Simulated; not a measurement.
```
atom    x (Å)    y (Å)    z (Å)
  Al  -0.7644   0.7116  -0.9367
   H   0.7250   0.1841  -1.0437
  Cl  -2.2756  -0.3610  -1.9057
  Cl  -1.0766   2.7341  -0.5048
   B   0.8888  -0.7978   1.0196
  Cl  -0.8172  -0.3152   1.3725
  Cl   2.1513   0.2323   1.5838
  Cl   1.1687  -2.3880   0.4151
```

A transition-state structure; geometry: PBE0-D4/def2-TZVP.

The calculation used RKS PBE0-D4/def2-TZVPP.

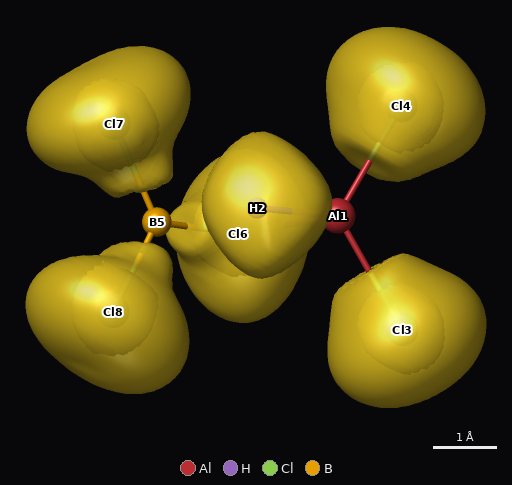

AlBCl5H. Isosurface of the electron localisation function at 0.75 (yellow), seen across its widest extent. Only the valence region is drawn (cores and ρ < 0.01 e/Å³ removed).

Q: Identify the bonds, lone pairs and shells in this picture.

A: At this value the surface marks out one region around a hydrogen nucleus and five regions on Cl in which the atom's valence shell and bonds are merged.

Values along some short contacts:
B–Cl (1.72 Å): the ELF peaks at about 0.90 between the atoms, as expected for a polar covalent bond. Al–Cl (2.09 Å): the ELF peaks at about 0.85 in the valence shell of Cl, 0.9 Å from its nucleus, and is about 0.80 at the midpoint.

Time and hardware: the PBE0-D4/def2-TZVPP run behind this (8 atoms in its input) needed 7 s of wall time on 4 threads of AMD EPYC 7R13. The command was `dft run in.yaml --threads 4 --pin off --events-out ev --progress --plain --max-ram 46080MiB --backend cpu`. The host was shared with other jobs. The program was a development build.
